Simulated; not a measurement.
# In2Se (model cell, started as cuprite): following an unstable mode

Wanted: the energy along a soft mode of In2Se (model cell, started as cuprite) and the structure at the end.

Program: an electronic-structure code. Level of theory: DFT PBEsol, scalar-relativistic, plane waves, PAW. Results are calculated unless marked as measured.

The structure was built from a prototype and need not be the compound's stable phase.

## 1. Starting point

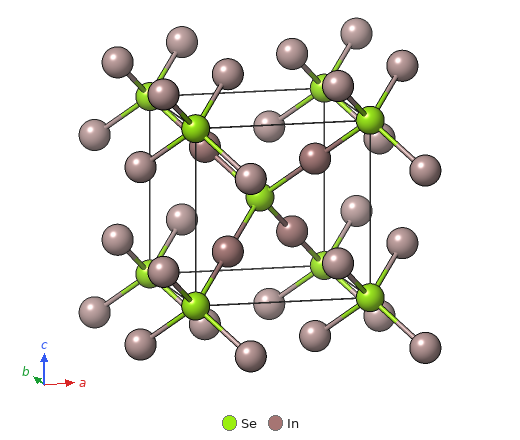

The cell as given, slightly off an axis (selenium green, indium brown). Some periodic images of atoms are drawn too.

## 2. Response at finite wavevector

The cell comes from relaxations at this level that are not shown. Stability and thermal properties need the whole zone. Linear response on a 2×2×2 q mesh gives force constants as far as a supercell of that size would.

input.yaml reads:

```yaml
crystal:
  lattice:
    - [6.6284302234, 0.0, 0.0]
    - [0.0, 6.6284302234, 0.0]
    - [0.0, 0.0, 6.6284302234]
  atoms:
    - { symbol: Se, position: [0.0, 0.0, 0.0] }
    - { symbol: Se, position: [0.5, 0.5, 0.5] }
    - { symbol: In, position: [0.25, 0.25, 0.25] }
    - { symbol: In, position: [0.75, 0.75, 0.25] }
    - { symbol: In, position: [0.75, 0.25, 0.75] }
    - { symbol: In, position: [0.25, 0.75, 0.75] }
kpoints:
  mp_grid: { grid: [6, 6, 6] }
hamiltonian:
  xc: pbesol
scf:
  occupations: { method: methfessel_paxton, width: 0.2 }
output:
  eigenvalues: true
phonons:
  method: dfpt
  qmesh: [2, 2, 2]
  temperatures: { t_max: 1000, t_step: 50 }
  qpath:
    path:
      - [[0.0, 0.0, 0.0], [0.0, 0.5, 0.0], [0.5, 0.5, 0.0], [0.0, 0.0, 0.0], [0.5, 0.5, 0.5], [0.0, 0.5, 0.0]]
      - [[0.5, 0.5, 0.5], [0.5, 0.5, 0.0]]
    npoints: 10
```

The run is started by

```sh
$ dft run input.yaml --threads 8 --pin off --max-ram 14336MiB --backend cpu --events-out ev --progress --plain --runs-dir out
```

Numbers of over 12 decimals in the logs are rounded to 6 here.

The program printed:

```text
Warning: phonons: the dynamical matrix that this run interpolates holds no multipole term above the dipole-dipole one, and a site of this crystal is no centre of inversion, so its interpolated transverse optical and acoustic branches and sound speeds can stay off near Gamma, and the density of states and the thermodynamics with them. What a run solves at a wave vector of phonons.qpoints, Gamma apart, where the deck admits one, is free of this, and under fd what a larger phonons.supercell samples
Engine: dft, aarch64-unknown-linux-gnu
Pseudopotentials: kind: paw
Pseudopotential: Se, paw, valence charge 16, recommended cutoff 420 eV (normal), Se.paw
Pseudopotential: In, paw, valence charge 13, recommended cutoff 420 eV (normal), In.paw
Functional definition: PBEsol
  exchange = pbesol_x
  correlation = pbesol_c
Crystal: 6 atoms, lattice volume = 291.227 Å³
Basis set: ecut = 420 eV, 5695 PW (Γ), exchange–correlation on 96×96×96 points (8 copies of the dense FFT grid, shifted against one another)
Bands: 51, of which v1, the nominal top of the filled ones, is band 42 counted from 1 (41 counted from 0)
Symmetry: 48 space group operations
k-points: 20 of 216
Non-local potential: Se, projectors of the file, l = 0: 2, l = 1: 2, l = 2: 3, l = 3: 1
Non-local potential: In, projectors of the file, l = 0: 2, l = 1: 2, l = 2: 2, l = 3: 2
PAW form: soft (Blöchl's): semilocal exchange-correlation on the pseudo side does not see the compensation charge
PAW frozen core: Se, regenerated for the run's functional, and the local potential with it (the file was generated under x = pbe(κ = 0.804, μ = 0.219515), c = pbe(β = 0.066725))
PAW frozen core: In, regenerated for the run's functional, and the local potential with it (the file was generated under x = pbe(κ = 0.804, μ = 0.219515), c = pbe(β = 0.066725))
PAW one-centre angular grid: Se, 590 points (default); XC on 64 Gauss nodes
PAW one-centre angular grid: In, 590 points (default); XC on 64 Gauss nodes
Initial density: superposition of atomic densities (neutral atoms: chi_scale 0, normalization atom), corrected by the library's trained network
Initial wavefunctions: pseudopotential atomic-orbital guess
Functional: x = pbesol(κ = 0.804, μ = 0.123457), c = pbesol(β = 0.046)
SCF iter   1: F=—  HF=-32947.148115 eV  |F-HF|=—  |Δ(HF+E_count)|=         —  Δρ=5.09e-3  dr2=2.18e-1  ethr=1.77e-3  ⟨swp⟩=7.0  Hψ=3662  notcnv=0
preconditioner: auto → LDOS  [metal: Δε(μ)=0.033 eV  Ē_g=12.756 eV  σ=0.200 eV  W_gap=0.14  n_scr=56 (ndim 8)  ℏωp=17.4 eV  f_vac=0.169  D(μ)=4.60/eV (n_scr^D=26)  β→1.0]
SCF iter   2: F=—  HF=-32947.123221 eV  |F-HF|=—  |Δ(HF+E_count)|=   2.49e-2  S|Δr|=    0.00e0  Δρ=1.35e-3  dr2=1.21e-2  ethr=2.59e-4  ⟨swp⟩=2.0  Hψ=1246  notcnv=0
SCF iter   3: F=—  HF=-32947.124309 eV  |F-HF|=—  |Δ(HF+E_count)|=   1.09e-3  S|Δr|=    0.00e0  Δρ=8.05e-4  dr2=1.56e-3  ethr=1.44e-5  ⟨swp⟩=2.0  Hψ=1614  notcnv=0
SCF iter   4: F=—  HF=-32947.123833 eV  |F-HF|=—  |Δ(HF+E_count)|=   4.77e-4  S|Δr|=    0.00e0  Δρ=2.57e-4  dr2=1.53e-4  ethr=1.85e-6  ⟨swp⟩=2.0  Hψ=1617  notcnv=0
SCF iter   5: F=—  HF=-32947.123802 eV  |F-HF|=—  |Δ(HF+E_count)|=   3.12e-5  S|Δr|=    0.00e0  Δρ=3.09e-5  dr2=3.85e-6  ethr=1.82e-7  ⟨swp⟩=2.0  Hψ=1610  notcnv=0
SCF iter   6: F=—  HF=-32947.123776 eV  |F-HF|=—  |Δ(HF+E_count)|=   2.53e-5  S|Δr|=    0.00e0  Δρ=1.02e-5  dr2=5.88e-7  ethr=4.58e-9  ⟨swp⟩=2.0  Hψ=1838  notcnv=0
SCF iter   7: F=—  HF=-32947.123776 eV  |F-HF|=—  |Δ(HF+E_count)|=   5.54e-7  S|Δr|=    0.00e0  Δρ=1.40e-6  dr2=3.43e-9  ethr=7.00e-10  ⟨swp⟩=2.0  Hψ=1816  notcnv=0
SCF iter   8: F=—  HF=-32947.123776 eV  |F-HF|=—  |Δ(HF+E_count)|=   3.99e-9  S|Δr|=    0.00e0  Δρ=4.45e-7  dr2=5.35e-10  ethr=4.09e-12  ⟨swp⟩=2.0  Hψ=1838  notcnv=0
SCF iter   9: F=—  HF=-32947.123776 eV  |F-HF|=—  |Δ(HF+E_count)|=  5.89e-10  S|Δr|=    0.00e0  Δρ=6.77e-8  dr2=1.73e-11  ethr=1.00e-12  ⟨swp⟩=2.0  Hψ=1817  notcnv=0
SCF iter  10: F=-32947.123776 eV  HF=-32947.123776 eV  |F-HF|=1.46e-11  |Δ(HF+E_count)|=    0.00e0  S|Δr|=    0.00e0  Δρ=1.02e-8  dr2=3.81e-13  ethr=1.00e-12  ⟨swp⟩=11.8  Hψ=4573  notcnv=0
SCF 1 converged in 10 iterations: F = -32947.123776 eV  dr2 = 3.81e-13
  greatest PAW one-centre occupation: 1.000 electrons in one spin orbital (limit 2), on the Se atom at site 1 (counted from 0), in its partial waves of l = 2
Initial density: read from a saved state, or passed on in memory by an earlier SCF of this step, an earlier step, the calling program or the single point that the run made first
iter 1 solved again at ethr=2.62e-7 eV; its pass at ethr=3.10e-3 eV (dr2=2.20e-4 eV) is discarded
SCF iter   1: F=—  HF=-32947.123808 eV  |F-HF|=—  |Δ(HF+E_count)|=         —  Δρ=1.10e-6  dr2=1.50e-9  ethr=2.62e-7  ⟨swp⟩=3.2  Hψ=5871  notcnv=0
eigensolver tolerance schedule: the retry pair's looser diagonalisation over-reported the residual by 146857.79 of it (diagonalisation noise at an unbounded share of the residual, at the tolerance the schedule requests for it); recorded, not acted on — ethr = c·dr2/N_el stays at c = 1.0e-1
preconditioner: auto → LDOS  [metal: Δε(μ)=0.052 eV  Ē_g=12.769 eV  σ=0.200 eV  W_gap=0.22  n_scr=56 (ndim 8)  ℏωp=17.4 eV  f_vac=0.230  D(μ)=5.21/eV (n_scr^D=26)  β→1.0]
SCF iter   2: F=—  HF=-32947.123776 eV  |F-HF|=—  |Δ(HF+E_count)|=   3.24e-5  S|Δr|=    0.00e0  Δρ=1.62e-6  dr2=3.57e-9  ethr=1.78e-12  ⟨swp⟩=4.0  Hψ=2837  notcnv=0
SCF iter   3: F=—  HF=-32947.123776 eV  |F-HF|=—  |Δ(HF+E_count)|=   1.96e-9  S|Δr|=    0.00e0  Δρ=5.99e-7  dr2=4.16e-10  ethr=1.78e-12  ⟨swp⟩=2.0  Hψ=1696  notcnv=0
SCF iter   4: F=—  HF=-32947.123776 eV  |F-HF|=—  |Δ(HF+E_count)|=  1.46e-10  S|Δr|=    0.00e0  Δρ=4.15e-7  dr2=2.08e-10  ethr=1.00e-12  ⟨swp⟩=1.0  Hψ=1020  notcnv=0
SCF iter   5: F=—  HF=-32947.123776 eV  |F-HF|=—  |Δ(HF+E_count)|=  5.09e-11  S|Δr|=    0.00e0  Δρ=2.77e-7  dr2=9.32e-11  ethr=1.00e-12  ⟨swp⟩=1.0  Hψ=1020  notcnv=0
SCF iter   6: F=—  HF=-32947.123776 eV  |F-HF|=—  |Δ(HF+E_count)|=  4.37e-11  S|Δr|=    0.00e0  Δρ=2.08e-7  dr2=5.31e-11  ethr=1.00e-12  ⟨swp⟩=1.0  Hψ=1020  notcnv=0
SCF iter   7: F=—  HF=-32947.123776 eV  |F-HF|=—  |Δ(HF+E_count)|=  7.28e-12  S|Δr|=    0.00e0  Δρ=1.55e-7  dr2=2.95e-11  ethr=1.00e-12  ⟨swp⟩=1.0  Hψ=1020  notcnv=0
SCF iter   8: F=-32947.123776 eV  HF=-32947.123776 eV  |F-HF|=7.28e-12  |Δ(HF+E_count)|=  2.91e-11  S|Δr|=    0.00e0  Δρ=8.08e-8  dr2=8.05e-12  ethr=1.00e-12  ⟨swp⟩=1.1  Hψ=2143  notcnv=0
SCF 2 converged in 8 iterations: F = -32947.123776 eV  dr2 = 8.05e-12
phonons: the bands overlap, so this run is a metal and interpolates without the dipole-dipole term. If the crystal is really an insulator or semiconductor, its LO-TO splitting is missing
NSCF: frozen V_eff on 20 k-points
NSCF: frozen V_eff on 68 k-points
DFPT response loops at q = (0, 0, 0) (fractional): preconditioner auto → none (partly filled bands, converged f_vac=0.230); β = 0.50; Broyden in place of MSR1
NSCF: frozen V_eff on 224 k-points
DFPT response loops at q = (0, 0, -0.5) (fractional): mixed as the last ones told, above
NSCF: frozen V_eff on 224 k-points
DFPT response loops at q = (0, -0.5, -0.5) (fractional): mixed as the last ones told, above
NSCF: frozen V_eff on 136 k-points
DFPT response loops at q = (-0.5, -0.5, -0.5) (fractional): mixed as the last ones told, above
SCF converged after 10 iterations
Stability not checked: this state was not tested for a lower state beside it, because cold or Methfessel-Paxton smearing, or corrected tetrahedra, fill the levels in a way that the test cannot read (fill_not_monotonic; see scf.lower_state_search)
Free energy (F): -32947.123776 eV
Harris-Foulkes:  -32947.123776 eV  (|F-HF|=1.46e-11)
Internal energy: -32947.140452 eV  (E = F + TS)
E sigma→0 (E₀):  -32947.127945 eV
Entropy (-TS):   0.016676 eV (2.779 meV/atom)
Fermi energy:    3.251288 eV
--- Per-component energies (eV) ---
  E_band       = -1351.180651
  E_kinetic    = 1192.188491
  E_local      = -12907.831917  (includes V_loc(G=0)·N_el)
  E_nonlocal   = 283.532252
  E_hartree    = 5707.136239
  E_xc         = -1058.540898
  E_vxc        = -590.696930  (∫ρ·V_xc dr)
  E_paw        = -20051.406134  (= ΣΔE_a)
  E_vpaw       = -742.643916  (= ΣTr[D̂ρ^β])
  E_aug_tail   = -0.001075  (compensation charges beyond the density's cutoff)
  E_ewald      = -6115.177921
  E_core_change = 2.960511  (= ΣΔE_core)
  E_smearing   = 0.016676  (= −TS)
  E_closure    = -0.000000  (closes the sum)
  Σ components = -32947.123776   (vs F -32947.123776, Δ=0.00e0)
--- Band table (eV; the first three rows and the last of 20) ---
  k-point 0: bands = [... 38 lower, 0.4272, 2.9530, 2.9530, 3.3989, 3.3989, 3.3989, 5.3333, 5.3333, ... 5 higher]
  k-point 1: bands = [... 38 lower, 0.7138, 3.0468, 3.1305, 3.2329, 3.3015, 3.3015, 4.9948, 5.3773, ... 5 higher]
  k-point 2: bands = [... 38 lower, 1.3276, 2.7072, 3.1463, 3.1463, 3.3247, 3.6904, 4.3638, 5.2947, ... 5 higher]
  k-point 19: bands = [... 38 lower, 0.3429, 3.2853, 3.2853, 3.2853, 3.7690, 3.7690, 3.7690, 5.7305, ... 5 higher]
--- Phonons (Γ-DFPT): 2 representative perturbations + reference (Σ response iterations 6) ---
  ASR residual: 6.713e-5 → 0.000e0 eV/Å²; symmetrization residual: 1.974e-5 eV/Å²
  ASR residual per site (eV/Å²): 6.71e-5 6.71e-5 2.19e-5 2.19e-5 2.19e-5 2.19e-5
  Γ frequencies (cm⁻¹): -116.34 -116.34 -116.34 -101.77 -101.77 -101.77 -73.98 -73.98 -73.98 -60.23 -60.23 0.00 0.00 0.00 37.13 37.13 37.13 118.95
--- Phonons (arbitrary-q DFPT): 4 irreducible q on the 2×2×2 mesh ---
  q = [0.0000, 0.0000, 0.0000] (star 1, of the zone-centre solve; hermiticity 1.34e-5, symmetrization 2.47e-11): -116.34 -116.34 -116.34 -101.77 -101.77 -101.77 -73.98 -73.98 -73.98 -60.23 -60.23 -0.00 0.00 0.00 37.13 37.13 37.13 118.95
  q = [0.0000, 0.0000, -0.5000] (star 3, 4 solved perturbations in 284 linear systems a pass and spin channel, the states on 112 of 216 k-point pairs; hermiticity 2.28e-5, symmetrization 1.94e-11): -98.33 -98.33 -83.88 -83.88 -74.23 -74.23 -64.81 -64.81 -40.33 -40.33 -16.47 -16.47 29.33 29.33 38.38 38.38 81.28 81.28
  q = [0.0000, -0.5000, -0.5000] (star 3, 4 solved perturbations in 284 linear systems a pass and spin channel, the states on 112 of 216 k-point pairs; hermiticity 1.32e-5, symmetrization 4.74e-12): -105.43 -105.43 -90.44 -90.44 -77.17 -77.17 -50.48 -50.48 -35.65 -35.65 -34.10 -34.10 -4.53 -4.53 37.92 37.92 84.81 84.81
  q = [-0.5000, -0.5000, -0.5000] (star 1, 2 solved perturbations in 108 linear systems a pass and spin channel, the states on 68 of 216 k-point pairs; hermiticity 1.75e-5, symmetrization 1.06e-10): -104.72 -104.72 -104.72 -82.49 -82.49 -82.49 -62.18 -62.18 -62.18 -33.97 -33.97 -24.44 -24.44 -24.44 42.71 42.71 42.71 124.25
  sum rule: each row above includes the acoustic sum rule's correction from the zone centre's row sums; it moved no ω² by more than (0.48 cm⁻¹)²
  mesh force constants: q→R imaginary residual 2.74e-17; ASR residual 6.713e-5 → 0.000e0 eV/Å²; symmetrization residual 6.661e-16 eV/Å²
  interpolated dispersion: 62 rows × 18 modes
  density of states and harmonic sums: on the 10×10×10 q-mesh, interpolated from the force constants of a 2×2×2 supercell (no non-analytic term)
  largest difference from the sums on the solved wave vectors: F 2.26e-1 eV, S 2.81e-4 and C_V 5.54e-5 eV/K
  zero-point energy: 0.016775 eV/cell   skipped modes (ω ≤ 0): 711, of them read as no rigid motion or as one in doubt: 708 (1.261e1 modes/cell left out, lowest -116.34 cm⁻¹)   left out of the sums: 7.01e-1 of the cell's modes: C_V's classical limit lies that fraction below 3 k_B per atom; for a crystal, a wire or a layer, F and S can be off by more, and a phonons.interpolated_qmesh denser along its periods is the remedy for the sampling
```

The job ended after 3.1 min (8 threads of Arm Neoverse V2, shared host; peak memory 4.3 GiB).

In the SCF lines HF is the Harris–Foulkes energy and dr2 the Hartree energy of the density residual, in eV; the loop may stop once dr2 is under the threshold and the program's other checks hold. Hψ counts applications of the Hamiltonian.

Numbers from this step:

| Item | Value |
| --- | --- |
| volume per atom | 48.54 Å³ |
| gap on the k-mesh | 0 eV |
| sum-rule residual before enforcement | 6.71e-5 eV/Å² |
| lowest frequency on the path | -116.5 cm⁻¹ |
| point group | m-3m |
| highest frequency on the path or at a solved wavevector | 124.2 cm⁻¹ |
| highest optical mode at the zone centre (no LO-TO term) | 119.0 cm⁻¹ |
| lowest optical zone-centre mode | -116.3 cm⁻¹ |
| lowest mode on the q mesh (acoustic modes at Γ apart) | -116.3 cm⁻¹ |

Frequencies (cm⁻¹) solved at each irreducible wavevector; negative means imaginary. Frequencies by wavevector, by row:

```tsv
q in reciprocal lattice units	star	mode 1	mode 2	mode 3	mode 4	mode 16	mode 17	mode 18
0 0 0	1	-116.3	-116.3	-116.3	-101.8	37.1	37.1	119
0 0 -0.5	3	-98.3	-98.3	-83.9	-83.9	38.4	81.3	81.3
0 -0.5 -0.5	3	-105.4	-105.4	-90.4	-90.4	37.9	84.8	84.8
-0.5 -0.5 -0.5	1	-104.7	-104.7	-104.7	-82.5	42.7	42.7	124.2
```

Interpolated from a 2×2×2 q mesh. The phonon branches at the labelled points (cm⁻¹):

```tsv
point	branch 1	branch 2	branch 3	branch 4	branch 15	branch 16	branch 17	branch 18
Γ	-116	-116	-116	-102	37	37	37	119
X	-98	-98	-84	-84	38	38	81	81
M	-105	-105	-90	-90	38	38	85	85
Γ	-116	-116	-116	-102	37	37	37	119
R	-105	-105	-105	-82	43	43	43	124
X	-98	-98	-84	-84	38	38	81	81
jump to R	-105	-105	-105	-82	43	43	43	124
M	-105	-105	-90	-90	38	38	85	85
```

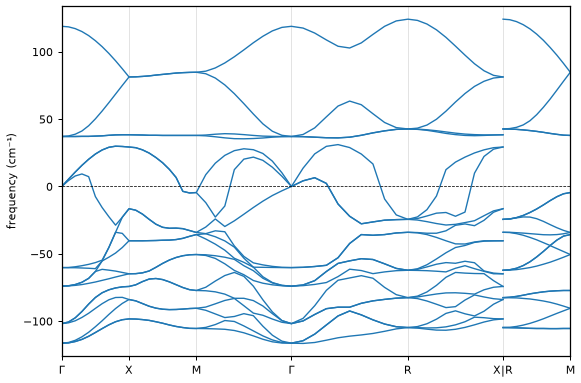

Phonon branches along the path.

Symmetry leaves 4 wavevectors to solve. The lowest mode among them, the acoustic zeros apart, lies at Γ and is imaginary, 116.3i cm⁻¹, so the energy falls along it.

## 3. The mode frozen in, largest atomic shift 0 Å

The mode followed lies at q = (0, -0.5, -0.5) with frequency 105.4i cm⁻¹ and is 2-fold degenerate, one of the unstable modes though not the softest. At small amplitude the distorted cell has space group no. 93 by a symmetry search on the positions. The undistorted cell that holds it gives the zero of energy on the same k mesh.

System of this step: In2Se (model cell, started as cuprite). Symmetry: Pn-3m, No. 224, cubic system. Conventional cell: a = 6.628 Å, b = 6.628 Å, c = 6.628 Å, α = 90.00°, β = 90.00°, γ = 90.00°. Nearest to Se lie 4 In at 2.87 Å. In has 2 Se at 2.87 Å nearest. Farther neighbours and most contacts between anions are not listed.

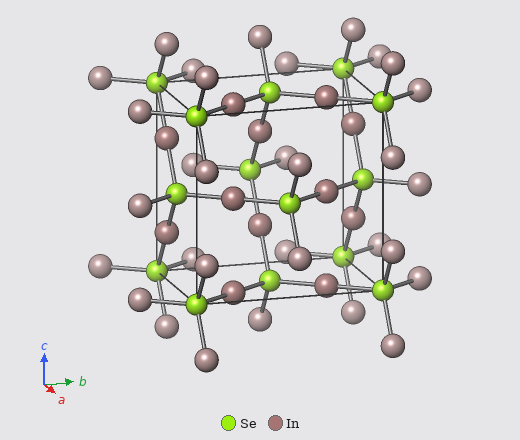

The cell of this step (selenium green, indium brown). Some periodic images of atoms are drawn too.

input.yaml reads:

```yaml
crystal:
  lattice:
    - [-6.6284302234, 0.0, 0.0]
    - [0.0, -6.6284302234, -6.6284302234]
    - [0.0, -6.6284302234, 6.6284302234]
  atoms:
    - { symbol: Se, position: [0.0, 0.5, 0.5] }
    - { symbol: Se, position: [0.0, 0.0, 0.0] }
    - { symbol: Se, position: [0.5, 0.0, 0.5] }
    - { symbol: Se, position: [0.5, 0.5, 0.0] }
    - { symbol: In, position: [0.75, 0.25, 0.5] }
    - { symbol: In, position: [0.75, 0.75, 0.0] }
    - { symbol: In, position: [0.25, 0.0, 0.25] }
    - { symbol: In, position: [0.25, 0.5, 0.75] }
    - { symbol: In, position: [0.25, 0.0, 0.75] }
    - { symbol: In, position: [0.25, 0.5, 0.25] }
    - { symbol: In, position: [0.75, 0.75, 0.5] }
    - { symbol: In, position: [0.75, 0.25, 0.0] }
kpoints:
  mp_grid: { grid: [6, 4, 4] }
hamiltonian:
  xc: pbesol
scf:
  occupations: { method: methfessel_paxton, width: 0.2 }
output:
  forces: true
  stress: true
  eigenvalues: true
```

The program printed:

```text
[...]
Crystal: 12 atoms, lattice volume = 582.455 Å³
Basis set: ecut = 420 eV, 11407 PW (Γ), exchange–correlation on 90×128×128 points (8 copies of the dense FFT grid, shifted against one another)
Bands: 101, of which v1, the nominal top of the filled ones, is band 84 counted from 1 (83 counted from 0)
Symmetry: 32 space group operations
[...]
k-points: 24 of 96
[...]
k-point 0: bands = [... 80 lower, 2.8135, 2.9523, 2.9526, 3.3977, 3.3977, 3.3981, 4.4287, 4.4287, ... 13 higher]
  k-point 1: bands = [... 80 lower, 2.9023, 3.0893, 3.1118, 3.1568, 3.2802, 3.3398, 4.2161, 4.2183, ... 13 higher]
  k-point 2: bands = [... 80 lower, 3.0425, 3.0425, 3.0597, 3.0597, 3.5175, 3.5175, 3.7057, 3.7057, ... 13 higher]
  k-point 23: bands = [... 80 lower, 2.8136, 2.8136, 2.8136, 2.8136, 4.4289, 4.4289, 4.4289, 4.4289, ... 13 higher]
[key lines of the parts left out:]
SCF converged after 7 iterations
Free energy (F): -65894.250292 eV
Fermi energy:    3.250351 eV
P = ⅓ Tr σ = -0.0098 GPa (-0.098 kbar)
```

Wall time 8.5 s (8 threads); peak memory 3 GiB; 65 s of CPU time.

This step gave:

| Property | Result |
| --- | --- |
| pressure | -0.009849 GPa |
| energy from the undistorted cell | 0 meV/atom |

The run ends at a pressure of -0.01 GPa.

## 4. The mode frozen in, largest atomic shift 0.6 Å

The atoms are moved along the unstable eigenvector, the largest shift by 0.6 Å, with the cell fixed.

input.yaml reads:

```yaml
crystal:
  lattice:
    - [-6.6284302234, 0.0, 0.0]
    - [0.0, -6.6284302234, -6.6284302234]
    - [0.0, -6.6284302234, 6.6284302234]
  atoms:
    - { symbol: Se, position: [0.0, 0.4547404152, 0.4547404152] }
    - { symbol: Se, position: [0.0, 0.0452595848, 0.0452595848] }
    - { symbol: Se, position: [0.5, 0.0452595848, 0.4547404152] }
    - { symbol: Se, position: [0.5, 0.4547404152, 0.0452595848] }
    - { symbol: In, position: [0.75, 0.25, 0.5329889486] }
    - { symbol: In, position: [0.75, 0.75, -0.0329889486] }
    - { symbol: In, position: [0.25, -0.0329889486, 0.25] }
    - { symbol: In, position: [0.25, 0.5329889486, 0.75] }
    - { symbol: In, position: [0.25, -0.0329889486, 0.75] }
    - { symbol: In, position: [0.25, 0.5329889486, 0.25] }
    - { symbol: In, position: [0.75, 0.75, 0.5329889486] }
    - { symbol: In, position: [0.75, 0.25, -0.0329889486] }
kpoints:
  mp_grid: { grid: [6, 4, 4] }
hamiltonian:
  xc: pbesol
scf:
  occupations: { method: methfessel_paxton, width: 0.2 }
output:
  forces: true
  stress: true
  eigenvalues: true
```

The program printed:

```text
[...]
Crystal: 12 atoms, lattice volume = 582.455 Å³
Basis set: ecut = 420 eV, 11407 PW (Γ), exchange–correlation on 90×128×128 points (8 copies of the dense FFT grid, shifted against one another)
Bands: 101, of which v1, the nominal top of the filled ones, is band 84 counted from 1 (83 counted from 0)
Symmetry: 8 space group operations
[...]
k-points: 24 of 96
[...]
k-point 0: bands = [... 80 lower, 1.6466, 2.8458, 2.8776, 2.8776, 3.4474, 3.5117, 4.5251, 4.6618, ... 13 higher]
  k-point 1: bands = [... 80 lower, 1.7095, 2.5481, 2.7789, 2.9856, 3.5823, 3.6678, 4.1441, 4.3387, ... 13 higher]
  k-point 2: bands = [... 80 lower, 1.9171, 2.2216, 2.6312, 3.2782, 3.6310, 3.7389, 3.7984, 4.0971, ... 13 higher]
  k-point 23: bands = [... 80 lower, 1.8509, 2.6888, 2.6888, 3.0810, 3.7566, 3.7566, 4.1072, 4.5044, ... 13 higher]
[key lines of the parts left out:]
SCF converged after 8 iterations
Free energy (F): -65895.782041 eV
Fermi energy:    3.419721 eV
P = ⅓ Tr σ = -1.6716 GPa (-16.716 kbar)
```

Elapsed: 15 s, on 8 threads; peak memory 2.7 GiB; 1.8 min of CPU time.

Numbers from this step:

| Property | Result |
| --- | --- |
| pressure | -1.672 GPa |
| energy from the undistorted cell | -126.9 meV/atom |

The energy, extrapolated to zero smearing, is -126.87 meV/atom against the undistorted cell.

The run ends at a pressure of -1.67 GPa, with forces up to 0.71 eV/Å.

(Continued in part 2 of 2.)

[Logs are printed without paths, hosts, clocks, repeated set-up lines and the standing remarks that a program may print on its own settings, such as how far it seeks lower states.]

[Hosts, paths, dates, database ids (printed as entryN), source tags and the programs' standing remarks are cut or masked in the printed files.]
